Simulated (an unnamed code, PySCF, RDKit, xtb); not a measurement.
# WH2Cl2O2F2: ranking a sample of isomers, part 2 of 2

A sample of isomers of WH2Cl2O2F2 is drawn. Aim: find which of them has the lowest free energy at 298.15 K, then its properties. The sample is small against all isomers, and the most stable one of this formula need not be in it. One structure proposed beforehand is put among the starts (marked given), to see whether the search confirms or beats it.

xtb, the unnamed code and PySCF; isolated molecules. Earlier steps stand in the parts before.

## Step 11: c691 at CCSD(T)/def2-SVP

input.yaml reads:

```yaml
crystal:
  periodic: [false, false, false]
  atoms:
    - {symbol: Cl, position_ang: [-1.687435, 1.238688, 1.061939]}
    - {symbol: Cl, position_ang: [1.400946, -0.817541, -1.728750]}
    - {symbol: F, position_ang: [-1.214997, 0.492570, -1.724830]}
    - {symbol: F, position_ang: [0.641328, 1.780105, -0.625082]}
    - {symbol: O, position_ang: [-0.993705, -1.486531, -0.027872]}
    - {symbol: O, position_ang: [1.016944, -0.085220, 1.170917]}
    - {symbol: W, position_ang: [-0.129369, 0.120928, -0.251952]}
    - {symbol: H, position_ang: [-1.667195, -2.103196, -0.331835]}
    - {symbol: H, position_ang: [1.730806, 0.275353, 1.706297]}
basis:
  gaussian:
    orbitals: def2-SVP
correlation:
  method: ccsd_t
  frozen_orbitals: {O: 1, F: 1, W: 0, H: 0, Cl: 5}
```

Command:

```
$ dft run input.yaml --threads 2 --pin off --max-ram 6090MiB --events-out events.jsonl --progress --plain --runs-dir runs
```

The log of the run (excerpt; [...] marks lines left out):

```text
Warning: RAYON_NUM_THREADS=2 ignored (pool sized by the plan → 2); use --threads N
Functional definition: HF
  name "HF"
[...]
1247 factors; integrals over basis functions are off by at most 7.7e-4 eV
[...]
mean field -36320.32962556 eV, -1334.7474949357 hartree, gradient 2.1e-6 eV, S^2 0.000000; 0 other end points of the search recorded, 0 dependent functions left out
14 core orbitals not correlated: weight in the atoms' cores, before any rotation towards them, 1.000 or more for the frozen orbitals, at most 0.000 for the correlated occupied ones
reference -36320.32962556 eV, -1334.7474949357 hartree; 28, 28 occupied and 92, 92 virtual orbitals, 1247 factors
second order -38.33120985 eV of doubles, -0.00000000 eV of singles
cycle   1  -36.10728059 eV  change     2.2e0 eV  update   2.8e-1
[...]
cycle  12  -37.84465307 eV  change    5.5e-5 eV  update   2.2e-5
perturbative correction -1.42690556 eV, -0.0524378120 hartree
Total energy: -36359.60118419 eV, -1336.1906980961 hartree
```

Run time: 80 s. Hardware: 2 threads of Arm Neoverse V1, shared host; peak memory 1.1 GiB.

## Step 12: Free energies and the winner

Energies in kcal/mol from c257; G adds the thermal terms to the CCSD(T)/def2-SVP + MP2/def2-TZVPP - MP2/def2-SVP energy. The columns left of the relaxed level are at the tight-binding geometries.

| label | SMILES | spin | GFN2-xTB | r2SCAN-D4/def2-SVP | PBE0-D4/def2-SVP | HF/def2-SVP | MP2/def2-SVP | CCSD(T)/def2-SVP + MP2/def2-TZVPP - MP2/def2-SVP | G | share at equilibrium | T1 |
| --- | --- | --- | --- | --- | --- | --- | --- | --- | --- | --- | --- |
| c257 | [FH].[O][W]([OH])([F])([Cl])[Cl] ‡ | singlet | 0.0 | 0.0 | 0.0 | 0.0 | 0.0 | 0.0 | 0.0 | 100.0 % | 0.019 |
| c691 | [OH][W]([OH])([F])([F])([Cl])[Cl] | singlet | -61.1 | -6.1 | 1.3 | 4.6 | 19.1 | 8.6 | 10.1 | < 0.1 % | 0.021 |
| c938 | [OH][W]([OH])([F])([F])([Cl])[Cl] | singlet | -53.3 | -2.5 | 3.0 | 7.5 | 20.4 | 9.7 | 10.5 | < 0.1 % | 0.021 |

‡ marks the bonded skeleton alone, with all bonds drawn single: no Lewis structure was assigned that passes a check against the bond lengths.

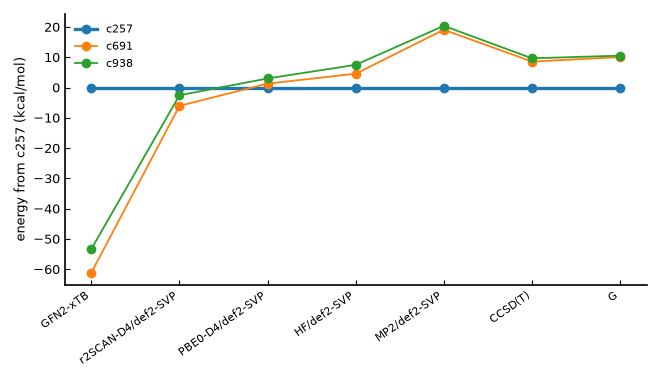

The finalists at each level, measured from c257.

Lowest found: c257, `[FH].[O][W]([OH])([F])([Cl])[Cl]` ‡, a singlet. Bond lengths: Cl1–W7 2.325 Å, Cl2–W7 2.325 Å, F3–W7 2.519 Å, F4–W7 1.889 Å, O5–W7 1.853 Å, O6–W7 1.672 Å, O5–H8 0.965 Å, F3–H9 0.933 Å. Some angles: Cl1–W7–Cl2 158.2°, Cl1–W7–F3 79.3°, Cl1–W7–F4 84.3°, Cl1–W7–O5 90.6°, Cl1–W7–O6 100.5°, Cl2–W7–F3 79.3°, Cl2–W7–F4 84.3°, Cl2–W7–O5 90.6°, Cl2–W7–O6 100.5°, F3–W7–F4 69.5°.

```xyz
9

Cl   -1.5898    1.2057    1.1636
Cl    1.5326   -0.6595   -1.5982
F     1.0166   -0.4403    1.4461
F     0.9504    1.6508   -0.0407
O    -1.0990   -1.3266   -0.3467
O    -1.1019    0.9518   -1.8886
W    -0.2975    0.3308   -0.5603
H    -0.9590   -2.0352    0.2928
H     1.5477    0.3225    1.5320
```

‡ marks the bonded skeleton alone, with all bonds drawn single: no Lewis structure was assigned that passes a check against the bond lengths.

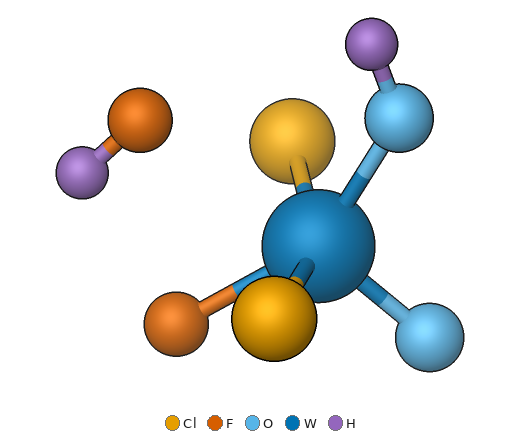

The lowest structure found, seen from a chosen angle (chlorine amber, fluorine orange, oxygen blue, tungsten blue, hydrogen purple).

## Step 13: Density, orbitals and dipole (PBE0/def2-SVPD)

input.yaml reads:

```yaml
crystal:
  periodic: [false, false, false]
  atoms:
    - {symbol: Cl, position_ang: [-1.589813, 1.205740, 1.163621]}
    - {symbol: Cl, position_ang: [1.532594, -0.659515, -1.598218]}
    - {symbol: F, position_ang: [1.016571, -0.440322, 1.446141]}
    - {symbol: F, position_ang: [0.950394, 1.650834, -0.040711]}
    - {symbol: O, position_ang: [-1.098989, -1.326584, -0.346746]}
    - {symbol: O, position_ang: [-1.101916, 0.951808, -1.888634]}
    - {symbol: W, position_ang: [-0.297538, 0.330805, -0.560290]}
    - {symbol: H, position_ang: [-0.958953, -2.035247, 0.292786]}
    - {symbol: H, position_ang: [1.547660, 0.322490, 1.532050]}
basis:
  gaussian: {orbitals: def2-SVPD}
total_charge: 0
hamiltonian: {xc: pbe0}
output: {forces: true, orbitals: {seedname: orbitals}}
```

Command:

```
$ dft run input.yaml --threads 2 --pin off --max-ram 6090MiB --events-out events.jsonl --progress --plain --runs-dir runs
```

The log of the run (excerpt; [...] marks lines left out):

```text
Warning: RAYON_NUM_THREADS=2 ignored (pool sized by the plan → 2); use --threads N
Functional definition: PBE0
  name "PBE0"
[...]
1852 factors; integrals over basis functions are off by at most 9.8e-4 eV
[...]
mean field -36405.83335885 eV, -1337.8896991777 hartree, gradient 2.2e-5 eV, S^2 0.000000; 0 other end points of the search recorded, 0 dependent functions left out
[...]
reference -36405.83340302 eV, -1337.8897008009 hartree; 42, 42 occupied and 155, 155 virtual orbitals, 1852 factors
Total energy: -36405.83340302 eV, -1337.8897008009 hartree
Atom 0 at    -1.589813     1.205740     1.163621 Å, force    -0.045575     0.055936     0.072130 eV/Å
Atom 1 at     1.532594    -0.659515    -1.598218 Å, force     0.086615    -0.022856    -0.046074 eV/Å
Atom 2 at     1.016571    -0.440322     1.446141 Å, force     0.137756     0.047980     0.123679 eV/Å
Atom 3 at     0.950394     1.650834    -0.040711 Å, force     0.150181     0.208446     0.029287 eV/Å
Atom 4 at    -1.098989    -1.326584    -0.346746 Å, force    -0.092727    -0.236710     0.057295 eV/Å
Atom 5 at    -1.101916     0.951808    -1.888634 Å, force    -0.059309     0.055931    -0.106826 eV/Å
Atom 6 at    -0.297538     0.330805    -0.560290 Å, force    -0.114178    -0.103642    -0.060297 eV/Å
Atom 7 at    -0.958953    -2.035247     0.292786 Å, force     0.003705     0.107475    -0.069877 eV/Å
Atom 8 at     1.547660     0.322490     1.532050 Å, force    -0.066467    -0.112561     0.000684 eV/Å
Dipole moment:     0.192499    -0.417333     0.500141 e Å
```

Wall time 13 s (2 threads of Arm Neoverse V1, shared host); peak memory 0.7 GiB.

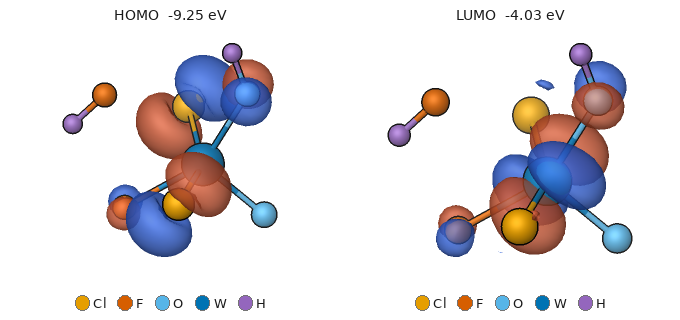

Frontier orbitals of this run, surfaces at ±0.2 Å^-3/2.

## Step 14: Electronic excitations (TD-PBE0/def2-SVPD)

An in-house driver calls PySCF's response routines at TD-PBE0/def2-SVPD; it has no typed input.

The log of the run:

```text
coarse grid: 47472 points
cycle   1  E = -1337.4511966146  dE = -1.216e+01  |g| = 1.505e+00  |ddm| = 8.076e+00
cycle   2  E = -1332.7574309385  dE =  4.694e+00  |g| = 4.892e+00  |ddm| = 4.649e+00
cycle   3  E = -1337.7686980312  dE = -5.011e+00  |g| = 7.818e-01  |ddm| = 3.975e+00
cycle   4  E = -1337.8603864012  dE = -9.169e-02  |g| = 3.986e-01  |ddm| = 8.839e-01
cycle   5  E = -1337.8846678394  dE = -2.428e-02  |g| = 1.532e-01  |ddm| = 3.762e-01
cycle   6  E = -1337.8890193350  dE = -4.351e-03  |g| = 6.339e-02  |ddm| = 1.619e-01
cycle   7  E = -1337.8897744727  dE = -7.551e-04  |g| = 1.589e-02  |ddm| = 5.121e-02
cycle   8  E = -1337.8898131790  dE = -3.871e-05  |g| = 7.435e-03  |ddm| = 1.359e-02
cycle   9  E = -1337.8898236832  dE = -1.050e-05  |g| = 1.589e-03  |ddm| = 6.482e-03
cycle  10  E = -1337.8898240039  dE = -3.207e-07  |g| = 1.037e-03  |ddm| = 2.550e-03
final grid: 95456 points
cycle  11  E = -1337.8897086182  dE =  4.557e-07  |g| = 2.167e-03  |ddm| = 7.224e-03
cycle  12  E = -1337.8897034302  dE =  5.188e-06  |g| = 5.480e-03  |ddm| = 6.374e-03
cycle  13  E = -1337.8897094043  dE = -5.974e-06  |g| = 1.106e-03  |ddm| = 4.382e-03
cycle  14  E = -1337.8897096692  dE = -2.650e-07  |g| = 8.133e-05  |ddm| = 1.016e-03
cycle  15  E = -1337.8897096703  dE = -1.068e-09  |g| = 2.256e-05  |ddm| = 6.979e-05
cycle  16  E = -1337.8897096704  dE = -7.731e-11  |g| = 8.157e-06  |ddm| = 2.557e-05
converged SCF energy = -1337.8897096704

Static polarisability (au): isotropic 84.900, principal 71.764 73.280 109.657

Singlet excitations
state   eV       nm        f      main configurations
  1   3.8702    320.4   0.00002   H-1->L 1.00
  2   4.1091    301.7   0.00539   H->L 0.92
  3   4.1170    301.2   0.00042   H-3->L 0.94
  4   4.3202    287.0   0.04948   H-2->L 0.86
  5   4.6832    264.7   0.01164   H-4->L 0.94
  6   4.7623    260.3   0.00164   H->L+1 0.97
  7   5.0043    247.8   0.00000   H-5->L 0.94
  8   5.0808    244.0   0.00019   H-2->L+1 0.94

Triplet excitations (Tamm-Dancoff, eV): 3.3779 3.7864 3.8759
```

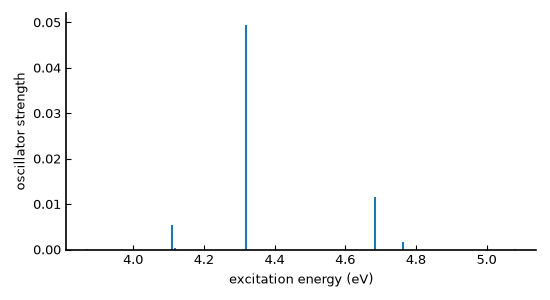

Vertical excitations as sticks.

The roots found:

| excited state | energy (eV) | strength |
| --- | --- | --- |
| 1 | 3.870 | 0.0000 |
| 2 | 4.109 | 0.0054 |
| 3 | 4.117 | 0.0004 |
| 4 | 4.320 | 0.0495 |
| 5 | 4.683 | 0.0116 |
| 6 | 4.762 | 0.0016 |
| 7 | 5.004 | 0.0000 |
| 8 | 5.081 | 0.0002 |

## Step 15: The cation at the same geometry (PBE0/def2-SVPD)

input.yaml reads:

```yaml
basis:
  gaussian:
    orbitals: def2-SVPD
crystal:
  periodic: [false, false, false]
  atoms:
    - symbol: Cl
      position_ang: [-1.589813, 1.205740, 1.163621]
    - symbol: Cl
      position_ang: [1.532594, -0.659515, -1.598218]
    - symbol: F
      position_ang: [1.016571, -0.440322, 1.446141]
    - symbol: F
      position_ang: [0.950394, 1.650834, -0.040711]
    - symbol: O
      position_ang: [-1.098989, -1.326584, -0.346746]
    - symbol: O
      position_ang: [-1.101916, 0.951808, -1.888634]
    - symbol: W
      position_ang: [-0.297538, 0.330805, -0.560290]
    - symbol: H
      position_ang: [-0.958953, -2.035247, 0.292786]
    - symbol: H
      position_ang: [1.547660, 0.322490, 1.532050]
total_charge: 1
magnetization:
  spin_polarized: true
  initial_magnetization: 1
hamiltonian:
  xc: pbe0
```

Command:

```
$ dft run input.yaml --threads 2 --pin off --max-ram 6090MiB --events-out events.jsonl --progress --plain --runs-dir runs
```

The log of the run:

```text
Warning: RAYON_NUM_THREADS=2 ignored (pool sized by the plan → 2); use --threads N
Functional definition: PBE0
  name "PBE0"
  parameter a = 0.25
  parameter kappa = 0.804
  parameter beta = 0.06672455060314922
  exchange = (1 - a)*pbe_x(kappa = kappa, mu = beta*pi^2/3) + a*exact_x
  correlation = pbe_c(beta = beta)
1796 factors; their error is unknown
mean field evaluation 1: about -36372.0844 eV, gradient 8.0e1 eV
mean field evaluation 2: about -36134.7864 eV, gradient 2.3e2 eV
mean field evaluation 4: about -36391.0613 eV, gradient 2.8e1 eV
mean field evaluation 8: about -36394.2560 eV, gradient 4.6e0 eV
mean field evaluation 16: about -36394.3881 eV, gradient 2.2e-1 eV
mean field evaluation 32: about -36394.6400 eV, gradient 1.8e-3 eV
mean field evaluation 64: about -36394.5721 eV, gradient 2.9e-1 eV
mean field -36394.64001330 eV, -1337.4783513157 hartree, gradient 1.0e-5 eV, S^2 0.767058; 7 other end points of the search recorded, 0 dependent functions left out
reference -36394.64006372 eV, -1337.4783531687 hartree; 42, 41 occupied and 155, 156 virtual orbitals, 1796 factors
Total energy: -36394.64006372 eV, -1337.4783531687 hartree
```

Wall time 1.7 min (2 threads of Arm Neoverse V1, shared host); peak memory 1.5 GiB.

Difference from the parent: 11.19 eV.

## Step 16: The anion at the same geometry (PBE0/def2-SVPD)

input.yaml reads:

```yaml
crystal:
  periodic: [false, false, false]
  atoms:
    - {symbol: Cl, position_ang: [-1.589813, 1.205740, 1.163621]}
    - {symbol: Cl, position_ang: [1.532594, -0.659515, -1.598218]}
    - {symbol: F, position_ang: [1.016571, -0.440322, 1.446141]}
    - {symbol: F, position_ang: [0.950394, 1.650834, -0.040711]}
    - {symbol: O, position_ang: [-1.098989, -1.326584, -0.346746]}
    - {symbol: O, position_ang: [-1.101916, 0.951808, -1.888634]}
    - {symbol: W, position_ang: [-0.297538, 0.330805, -0.560290]}
    - {symbol: H, position_ang: [-0.958953, -2.035247, 0.292786]}
    - {symbol: H, position_ang: [1.547660, 0.322490, 1.532050]}
basis:
  gaussian: {orbitals: def2-SVPD}
total_charge: -1
magnetization: {spin_polarized: true, initial_magnetization: 1}
hamiltonian: {xc: pbe0}
scf: {lower_state_search: "off"}
```

Command:

```
$ dft run input.yaml --threads 2 --pin off --max-ram 6090MiB --events-out events.jsonl --progress --plain --runs-dir runs
```

The log of the run (excerpt; [...] marks lines left out):

```text
Warning: RAYON_NUM_THREADS=2 ignored (pool sized by the plan → 2); use --threads N
Functional definition: PBE0
  name "PBE0"
[...]
1796 factors; their error is unknown
[...]
mean field -36408.09223478 eV, -1337.9727113371 hartree, gradient 9.1e-6 eV, S^2 0.754399; 0 other end points of the search recorded, 0 dependent functions left out
reference -36408.09227368 eV, -1337.9727127666 hartree; 43, 42 occupied and 154, 155 virtual orbitals, 1796 factors
Total energy: -36408.09227368 eV, -1337.9727127666 hartree
Checks for a lower state left out: stability, starts, cluster_reference, orbital_swaps, neighbouring_geometries, increment
```

Run time: 15 s. Hardware: 2 threads of Arm Neoverse V1, shared host; peak memory 0.84 GiB.

Parent less the species with the added electron: 2.26 eV.

## Step 17: The triplet at the same geometry (PBE0/def2-SVPD)

Edit input.yaml of step 16 so:

```diff
@@ -13,6 +13,8 @@
 basis:
-  gaussian: {orbitals: def2-SVPD}
-total_charge: -1
-magnetization: {spin_polarized: true, initial_magnetization: 1}
-hamiltonian: {xc: pbe0}
-scf: {lower_state_search: "off"}
+  gaussian:
+    orbitals: def2-SVPD
+magnetization:
+  spin_polarized: true
+  initial_magnetization: 2
+hamiltonian:
+  xc: pbe0
```

Command:

```
$ dft run input.yaml --threads 2 --pin off --max-ram 6090MiB --events-out events.jsonl --progress --plain --runs-dir runs
```

The log of the run:

```text
Warning: RAYON_NUM_THREADS=2 ignored (pool sized by the plan → 2); use --threads N
Functional definition: PBE0
  name "PBE0"
  parameter a = 0.25
  parameter kappa = 0.804
  parameter beta = 0.06672455060314922
  exchange = (1 - a)*pbe_x(kappa = kappa, mu = beta*pi^2/3) + a*exact_x
  correlation = pbe_c(beta = beta)
1796 factors; their error is unknown
mean field evaluation 1: about -36388.3490 eV, gradient 6.3e1 eV
mean field evaluation 2: about -36256.5069 eV, gradient 1.8e2 eV
mean field evaluation 4: about -36401.1393 eV, gradient 1.7e1 eV
mean field evaluation 8: about -36402.1872 eV, gradient 9.1e-1 eV
mean field evaluation 16: about -36402.4518 eV, gradient 6.7e-2 eV
mean field evaluation 32: about -36402.4520 eV, gradient 3.2e-5 eV
mean field -36402.45204835 eV, -1337.7654383087 hartree, gradient 1.9e-5 eV, S^2 2.010562; 6 other end points of the search recorded, 0 dependent functions left out
reference -36402.45209229 eV, -1337.7654399234 hartree; 43, 41 occupied and 154, 156 virtual orbitals, 1796 factors
Total energy: -36402.45209229 eV, -1337.7654399234 hartree
```

Run time: 39 s. Hardware: 2 threads of Arm Neoverse V1, shared host; peak memory 1 GiB.

It lies 3.38 eV above the singlet.

## Step 18: Summary of results

This closing draws on all 2 parts.

```
                                           quantity                                                                                                                value
                             lowest structure found                                                                          [FH].[O][W]([OH])([F])([Cl])[Cl] ‡, singlet
                                      next finalist                                                [OH][W]([OH])([F])([F])([Cl])[Cl], singlet, 10.1 kcal/mol higher in G
          share at equilibrium, among the finalists                                                                                                              100.0 %
                                             funnel  10 starts, 6 minima at GFN2-xTB from these starts (8 with those found later), 6 screening runs, 3 relaxed, 3 ranked
                     dipole moment (PBE0/def2-SVPD)                                                                                                               3.26 D
                       HOMO energy (PBE0/def2-SVPD)                                                                                                             -9.25 eV
                       LUMO energy (PBE0/def2-SVPD)                                                                                                             -4.03 eV
                     HOMO–LUMO gap (PBE0/def2-SVPD)                                                                                                              5.21 eV
              lowest excitation (TD-PBE0/def2-SVPD)                                                                                                  3.87 eV (f = 0.000)
       strongest of the states computed, same level                                                                                                  4.32 eV (f = 0.049)
lowest triplet excitation, same level, Tamm-Dancoff                                                                                                              3.38 eV
                         vertical ionisation energy                                                                                                             11.19 eV
                         vertical electron affinity                                                                                                              2.26 eV
                      vertical triplet less singlet                                                                                                             +3.38 eV
```

The lowest structure found is `[FH].[O][W]([OH])([F])([Cl])[Cl]` ‡. The margin of 10.1 kcal/mol over the next finalist is beyond the usual error of the last level; it says nothing of structures that weren't ranked. PBE0-D4/def2-SVP, HF/def2-SVP and MP2/def2-SVP already put its bonding pattern lowest among the structures in one piece; GFN2-xTB and r2SCAN-D4/def2-SVP favour the singlet [OH][W]([OH])([F])([F])([Cl])[Cl]. It still has an imaginary mode, so it is no strict minimum; a nearby shape lies a little lower. A large T1 diagnostic among the finalists warns that one reference determinant may not suffice. It concerns: the finalist [OH][W]([OH])([F])([F])([Cl])[Cl] (singlet); the finalist [OH][W]([OH])([F])([F])([Cl])[Cl] (singlet). Spin-orbit coupling, which matters for elements this heavy, is left out. 2 minima inside the window were never screened. The search beats the structure proposed beforehand. The search is not exhaustive (a finite list of starts, one conformer a finalist), so a lower isomer can't be ruled out. Only 1 drawn pattern was tried, so whole families of isomers are missing, and the result ranks this sample alone.

‡ marks the bonded skeleton alone, with all bonds drawn single: no Lewis structure was assigned that passes a check against the bond lengths.
